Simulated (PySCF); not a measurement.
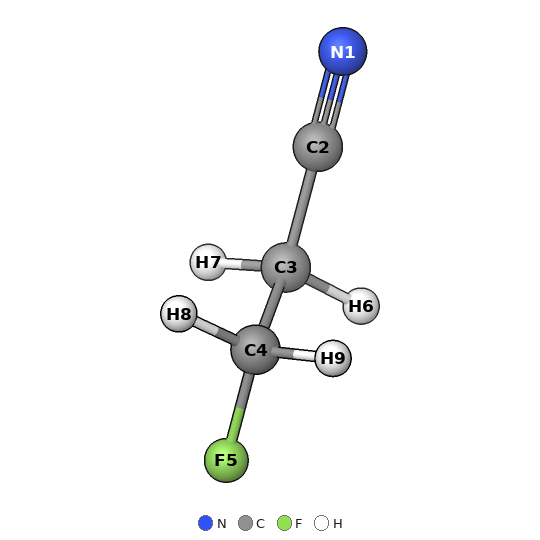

The geometry was computed by an optimisation with PBE0-D3(BJ)/def2-SVP. No frequency run is at hand to confirm it as a minimum. Method: B3LYP/pcJ-1 indirect spin-spin coupling, non-relativistic, gas phase (PySCF 2.14.0). Isotopes: 13C, 19F, 1H, 15N.

Give the spin–spin coupling constants of these pairs, with the number of bonds between them: C4/F5, C3/H8, F5/H8, H6/H9.

```json
{"pair": "C4, F5", "bonds apart": "1", "J (Hz)": "−244.6"}
{"pair": "C3, H8", "bonds apart": "2", "J (Hz)": "−1.1"}
{"pair": "F5, H8", "bonds apart": "2", "J (Hz)": "52.4"}
{"pair": "H6, H9", "bonds apart": "3", "J (Hz)": "6.1"}
```

Density functionals are unreliable for couplings to fluorine, so those rows may be far off.

Cost: the B3LYP/pcJ-1 indirect spin-spin coupling run behind this (9 atoms in its input) took 17 s of wall time on one thread (processor not recorded).
